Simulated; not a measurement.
## Electronic structure of BClH6Si3 in real space

```xyz
11

B     0.2829    0.8420   -0.9984
Cl   -3.1290    0.9203   -1.6965
Si    0.4969    0.6157    1.0013
Si   -0.5318   -1.1687    0.0018
Si   -1.3208   -0.0689   -1.8294
H    -0.4190    1.8391   -0.8690
H     1.2843    0.8468   -1.6715
H     1.8356    0.3275    1.5870
H    -0.3289    1.4797    1.8857
H     0.6043   -1.9800   -0.5705
H    -1.2597   -0.7341   -3.1565
```

Geometry: PBE0-D3(BJ)/def2-SVP.

Computed with isolated molecule in a Gaussian basis; Kohn-Sham density functional theory, functional PBE0.

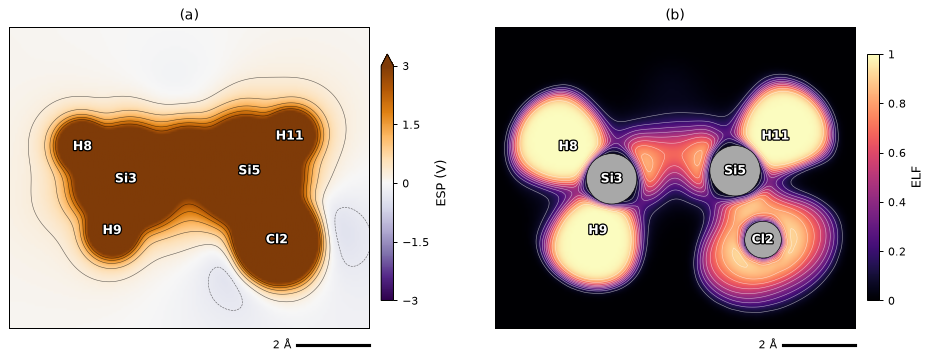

Figure 1. (a) molecular electrostatic potential; (b) ELF on the plane of atoms H8, Si3 and H9. Grey discs cover the atomic cores in the ELF map.

What do the fields say about this system?

Answer. Atoms in the plane: Cl, Si and H. Si–Cl (2.07 Å): the ELF peaks at about 0.90 between the atoms; a polar covalent bond. Si–H (1.49 Å): the ELF climbs to about 1 towards the hydrogen, as it does in any bond to H. The ELF also peaks beside Cl2, away from the bonds: lone-pair regions. In this plane, outside the dense part of the molecule, the potential is most negative (−0.4 V) near Cl2.

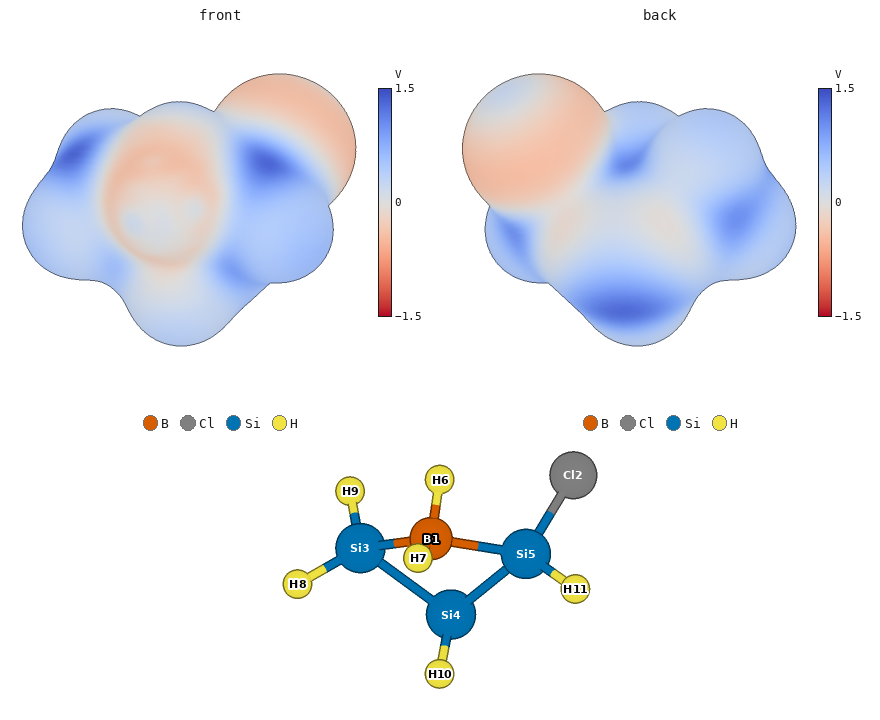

Figure 2. The molecular electrostatic potential painted on the density surface at 0.002 e/bohr³, seen from the front and from behind; red is negative and blue positive. The bare structure is drawn below in the same view.

Describe the electrostatic potential map.

Answer. The most negative region (about −0.4 V, or −9 kcal/mol for a unit charge) lies over Cl2, the most positive (about +1.2 V, or +28 kcal/mol for a unit charge) over Si3, Si4 and Si5. Cl2 shows a σ-hole: about +0.2 V at the tip opposite its bond, against about −0.4 V, or −9 kcal/mol for a unit charge on its flanks.

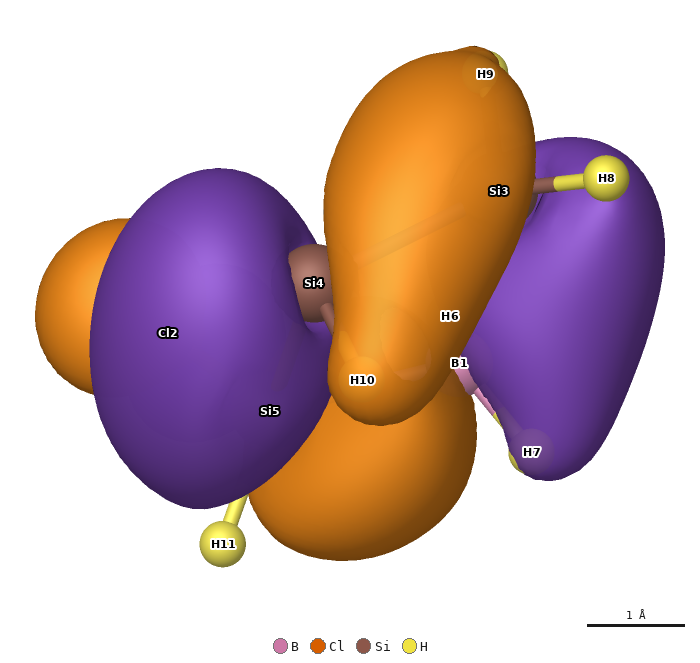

Figure 3. The HOMO at ±0.06 Å⁻³ᐟ² (orange and purple are the two phases), seen at an oblique angle.

Where does this orbital lie, and at what energy?

Answer. By Hirshfeld shares it lies mainly on Si4 (about 25 %), Si5 (about 25 %), B1 (about 15 %), Si3 (about 15 %) and Cl2 (about 10 %). Its energy is −7.21 eV.

The run behind this (11 atoms in its input) needed 12 s of wall time on 2 threads of Intel Xeon Platinum 8259CL (Skylake/Cascade Lake). The command was `dft run input.yaml --threads 2 --pin off --max-ram 4350MiB --events-out events.jsonl --progress --plain --runs-dir runs`. The host was shared with other jobs. The program was a development build.
